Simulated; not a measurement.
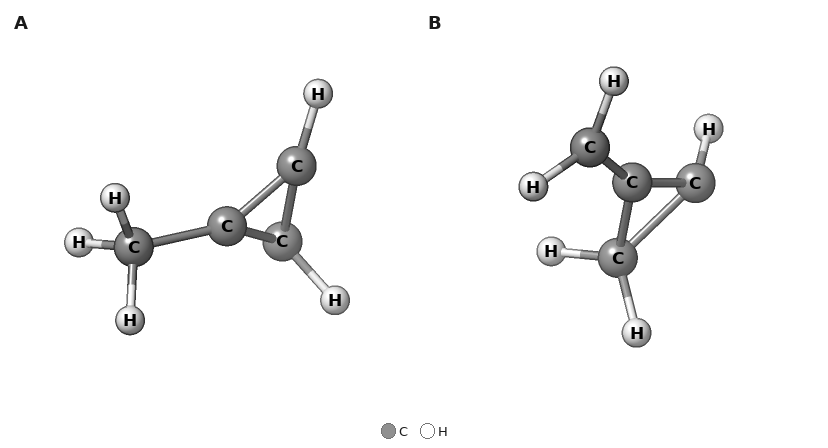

2 stationary structures of one formula. Charge −1, singlet. Geometries: PBE0-D4/def2-TZVPD. Electronic energies: RHF-CCSD(T) (frozen core)/def2-TZVPPD, without zero-point energy. No frequency run is at hand to confirm each as a minimum. Each is one conformer, not always the lowest.

Rank them by energy, lowest first.

B is lowest; A lies 1.721 eV above it.

Give E(B) − E(A) in eV at these levels too: PBE0-D4/def2-TZVPD; B3LYP-D4/def2-TZVPPD; r2SCAN-D4/def2-TZVPPD; PBE-D4/def2-TZVPPD; RHF-CCSD(T) (frozen core)/def2-TZVPPD; ωB97M-V/def2-TZVPPD; PBE0-D4/def2-TZVPPD.

| level | E(B) − E(A) (eV) |
| --- | --- |
| PBE0-D4/def2-TZVPD | −1.907 |
| B3LYP-D4/def2-TZVPPD | −1.859 |
| r2SCAN-D4/def2-TZVPPD | −1.926 |
| PBE-D4/def2-TZVPPD | −1.856 |
| RHF-CCSD(T) (frozen core)/def2-TZVPPD | −1.721 |
| ωB97M-V/def2-TZVPPD | −1.796 |
| PBE0-D4/def2-TZVPPD | −1.907 |

Timing: 14 timed runs behind this (inputs of 9 atoms) took 2.5 s to 6.6 min of wall time each (median 5.2 s), on 2 threads of AMD EPYC 7R32. The hosts were shared with other jobs. The program was a development build.
